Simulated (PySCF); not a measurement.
Input

```
{"job": {"kind": "sp", "xc": "PBE0", "basis": "ma-def2-TZVP", "d3": "d3bj", "grid": 2}, "charge": 0, "multiplicity": 1}
O      0.010055     0.389321    -0.005043
H     -0.750400    -0.193268     0.078951
H      0.763227    -0.201133    -0.098966
```

Command:

```sh
OMP_NUM_THREADS=1 python redox_run.py task.json out
```

Geometry: PBE0-D3(BJ)/ma-def2-SVP.

The calculation used DFT single point, gas phase, functional PBE0 (PySCF 2.14.0, density-fitted response routines).

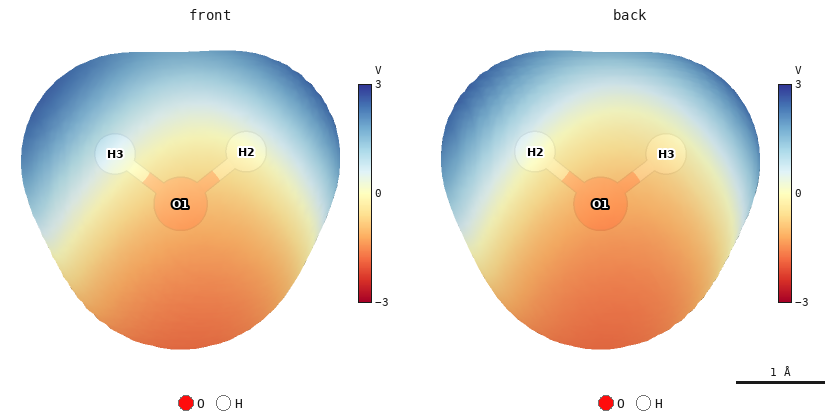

H$_{2}$O. The molecular electrostatic potential painted on the density surface at 0.002 e/bohr³, seen from the front and from behind; red is negative and blue positive.

Where is the surface potential most negative and most positive?

The most negative region (about −1.8 V, or −42 kcal/mol for a unit charge) lies over O1, the most positive (about +2.5 V, or +58 kcal/mol for a unit charge) over H2 and H3. O1 is a likely acceptor of a hydrogen bond.

How polar is the molecule by this calculation?

Its dipole moment is 2.10 D.

Cost: the PySCF run behind this (3 atoms in its input) took 0.58 s of wall time on one thread of Intel Xeon Platinum 8488C, with a peak memory of 0.33 GiB. The host was shared with other jobs, which can slow a run.
